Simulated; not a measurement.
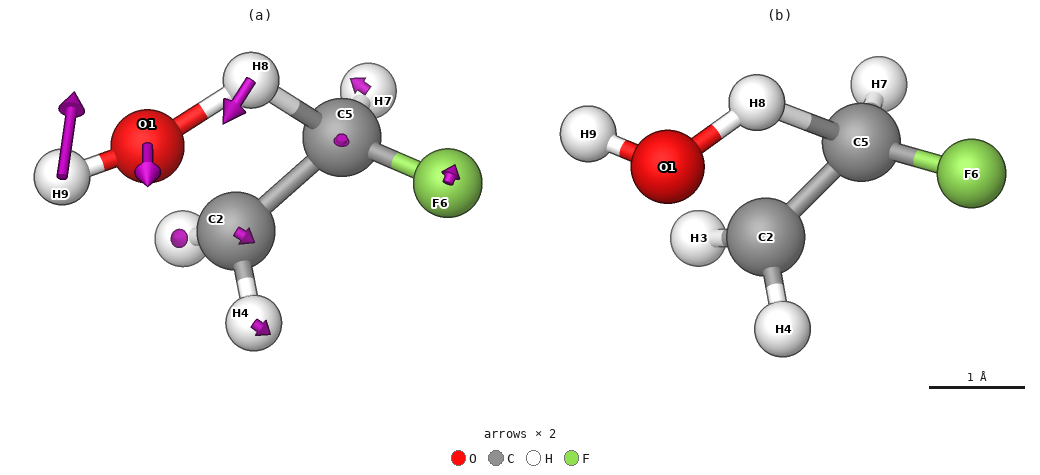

The structure of C2H5FO (coarse preliminary run) before (left) and after (right) a saddle-point search, at one scale. The purple arrows give the displacements, 2 times their true length.

A ball-and-stick model, seen at a tilt.

The reaction that was planned forms O1–H8 and breaks O1–C2, C5–H8 (atoms numbered from 1 in input order).

Theory: RKS PBE0-D4/def2-SVP.

The input:
```yaml
crystal:
  periodic: [false, false, false]
  atoms:
    - {symbol: O, position_ang: [-1.328802, -0.244196, 0.282219]}
    - {symbol: C, position_ang: [0.184258, -0.574981, -0.247260]}
    - {symbol: H, position_ang: [0.078528, -0.897382, -1.290825]}
    - {symbol: H, position_ang: [0.610215, -1.344673, 0.408823]}
    - {symbol: C, position_ang: [0.633399, 0.820974, 0.024191]}
    - {symbol: F, position_ang: [1.556262, 0.916693, 1.027050]}
    - {symbol: H, position_ang: [0.964697, 1.395426, -0.853395]}
    - {symbol: H, position_ang: [-0.701928, 0.886190, 0.400815]}
    - {symbol: H, position_ang: [-1.996429, -0.957951, 0.248481]}
basis:
  gaussian: {orbitals: def2-SVP}
hamiltonian: {xc: pbe0, dispersion: d4}
saddle:
  f_tol: 0.04
  max_steps: 70
  order_check: false
  mode_guess:
    - [-0.4414, 1.0730, 0.4149]
    - [0.9244, -0.2021, -0.3235]
    - [0.0000, 0.0000, 0.0000]
    - [0.0000, 0.0000, 0.0000]
    - [0.9614, -0.0470, -0.2712]
    - [0.0000, 0.0000, 0.0000]
    - [0.0000, 0.0000, 0.0000]
    - [-1.4443, -0.8239, 0.1798]
    - [0.0000, 0.0000, 0.0000]
```

Q: What changed between the two?

A: The search converged after 24 steps with a largest force component of 0.0027 eV/Å and a curvature of −32.01 eV/Å² along the mode that it followed. The largest move after the best rigid fit is that of H9, 0.55 Å. Largest moves by element: H 0.55 Å, O 0.33 Å, C 0.12 Å, F 0.11 Å. Near-neighbour distances that change, for instance: O1–C2 1.637 → 1.799 Å, C5–H8 1.389 → 1.497 Å, O1–H8 1.298 → 1.197 Å, C2–C5 1.491 → 1.418 Å. Among the angles between lasting bonds that change: H4–C2–C5 115.5° → 119.6°, C2–C5–H7 115.7° → 119.1°, C2–C5–F6 113.7° → 116.6°. The run took about 3 core-minutes on a shared host.
